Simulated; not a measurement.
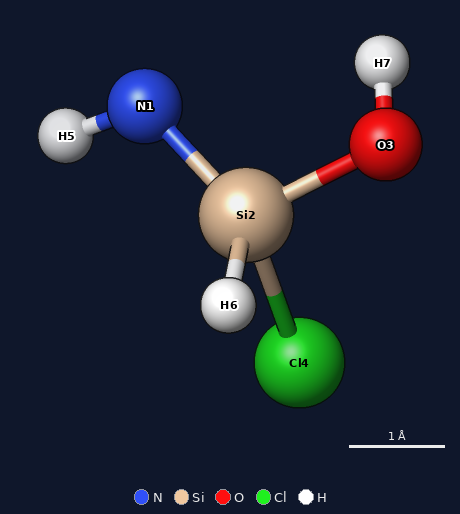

Figure 1. The structure (ball-and-stick view, seen at a tilt; atoms are numbered from 1 in the order of the input).

SiNH₃ClO (charge −1): single-point calculation

System: SiNH₃ClO, charge −1.
Method: CAM-B3LYP/def2-SVP, RKS.

The geometry was optimised with B3LYP/def2-SVP.

Input file:
```yaml
crystal:
  periodic: [false, false, false]
  atoms:
    - {symbol: N, position_ang: [-0.143441, 1.215692, -0.764833]}
    - {symbol: Si, position_ang: [-0.103250, -0.024073, 0.304808]}
    - {symbol: O, position_ang: [1.429696, -0.755744, 0.260403]}
    - {symbol: Cl, position_ang: [-1.530719, -1.699187, -0.030696]}
    - {symbol: H, position_ang: [-1.058500, 1.589814, -1.019615]}
    - {symbol: H, position_ang: [-0.330977, 0.083955, 1.795197]}
    - {symbol: H, position_ang: [1.798492, -0.478358, -0.590964]}
basis:
  gaussian:
    orbitals: def2-SVP
total_charge: -1
hamiltonian:
  xc: {name: CAM-B3LYP}
```

Machine: 1 thread of Intel Xeon (Granite Rapids), 32 GiB of memory available, shared host.

Launch command:
```bash
dft run molecule.yaml --threads 1 --pin off --max-ram 3480MiB --events-out events.jsonl --progress --plain --runs-dir runs
```

Output:
```
Functional definition: CAM-B3LYP
  name "CAM-B3LYP"
  parameter alpha = 0.19
  parameter beta = 0.46
  parameter omega = 0.33/bohr
  parameter ac = 0.81
  exchange = (1 - alpha - beta)*b88_x + beta*b88_x_sr(omega) + alpha*exact_x + beta*exact_x_lr(omega)
  correlation = (1 - ac)*vwn5_c + ac*lyp_c
751 factors; integrals over basis functions are off by at most 1.1e-3 eV
259 factors; integrals over basis functions are off by at most 7.2e-6 eV
mean field evaluation 1: about -23974.2155 eV, gradient 4.9e1 eV
mean field evaluation 2: about -23967.6013 eV, gradient 7.2e1 eV
mean field evaluation 4: about -23979.2121 eV, gradient 3.9e0 eV
mean field evaluation 8: about -23979.2903 eV, gradient 1.3e-1 eV
mean field evaluation 16: about -23979.2903 eV, gradient 3.7e-5 eV
mean field -23979.29031657 eV, -881.2226653872 hartree, gradient 3.7e-5 eV, S^2 0.000000; 0 other end points of the search recorded, 0 dependent functions left out
reference -23979.29042441 eV, -881.2226693502 hartree; 25, 25 occupied and 54, 54 virtual orbitals, 751 factors
Total energy: -23979.29042441 eV, -881.2226693502 hartree
```

Summary:

```json
{"quantity": "outcome", "value": "converged"}
{"quantity": "total energy", "value": "−881.222669 hartree"}
{"quantity": "basis functions", "value": "79"}
{"quantity": "SCF solution under orbital rotations", "value": "stable"}
{"quantity": "wall time", "value": "1.4 s"}
{"quantity": "peak memory", "value": "0.17 GiB"}
```
